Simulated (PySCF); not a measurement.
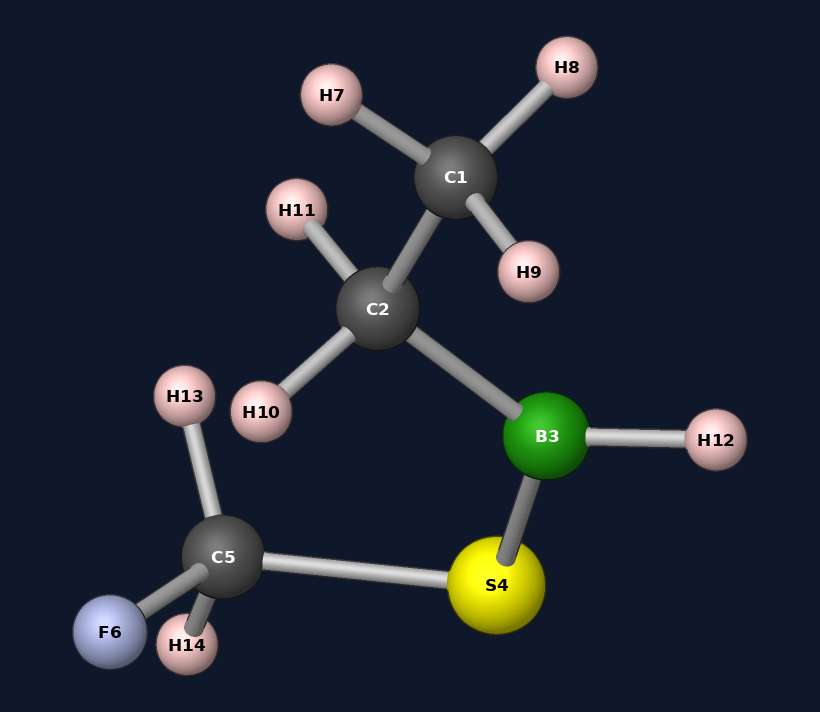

The questions are on isotropic NMR shieldings of the H atoms. Computed geometry: GFN2-xTB optimisation. No frequency run is at hand to confirm it as a minimum. Properties computed with GIAO PBE0/pcSseg-1 NMR shielding, non-relativistic, gas phase (PySCF 2.14.0).

Q: Which H atom is the most shielded (lowest chemical shift)?

A: H7 (30.50 ppm).

Q: Which H atom is the least shielded (highest chemical shift)?

A: H12 (24.40 ppm).

Q: How wide is the range of H shifts?

A: 6.10 ppm.

Give the isotropic NMR shieldings of the H atoms atom by atom.

```csv
atom,σ (ppm)
H7,30.50
H8,30.46
H9,30.34
H10,29.90
H11,30.18
H12,24.40
H13,25.74
H14,25.93
```

The geometry is semi-empirical. Around B such bond lengths and angles can be off by a tenth of an ångström or more and by several degrees, and values that hang on the shape move with them.

Run time: the PBE0/pcSseg-1 NMR shielding run behind this (14 atoms in its input) needed 55 s of wall time on one thread of Intel Xeon at 2.5 GHz, with a peak memory of 0.71 GiB. The host was shared with other jobs.
